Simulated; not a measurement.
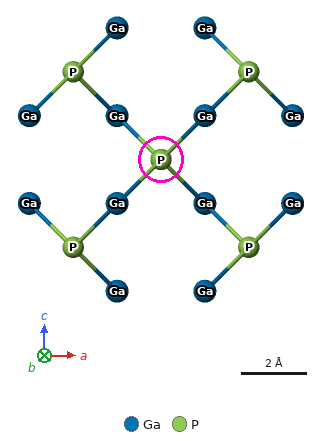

Perfect GaP. A ball-and-stick model of the atoms within 4.6 Å of one point, in a slice 4.2 Å thick across the line of sight, seen along the b axis.

Level of theory: DFT, PBEsol, PAW, plane waves. Set-up: plane-wave cutoff 420 eV; k-point mesh 1 × 1 × 1; mesh shifted by (0.25, 0.25, 0.25); collinear spin. Fermi-Dirac smearing of 0.01 eV. A uniform background neutralises the charged cell. The axes drawn are those of the host's conventional cell.

A phosphorus atom is taken out (a vacancy) at the ringed place, in charge state −2. The supercell has 64 sites, and the atoms are relaxed at the host's cell.

**Predict the relaxed surroundings of the defect.**

Around the empty P site the host had 4 Ga at 2.35 Å; after relaxation the nearest atoms are 4 Ga at 1.86 to 1.92 Å. Of the host's atoms, a gallium atom moves furthest from its site, by 0.55 Å. The cell's net moment is 1.00 μB.

The relaxed defect, seen from the same direction:

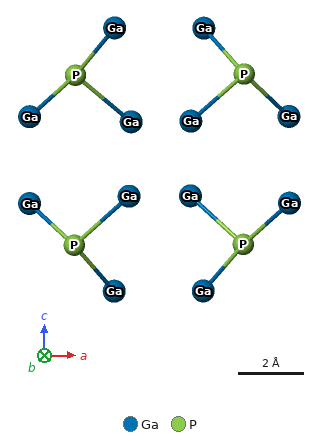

Limits of the set-up: the cell is charged, on a uniform background, and energies carry no finite-size correction.

Run time: the PBEsol relaxation behind this (63 atoms in its input) took 16 s of wall time on one NVIDIA GB300 GPU, with 8 threads of Arm Neoverse V2. The command was `dft run in.yaml --threads 8 --pin off --max-ram 118750MiB --runs-dir r --events-out ev --progress --plain --backend cuda --devices 0,`. The machine was shared, so the time is rough. The program was a development build.
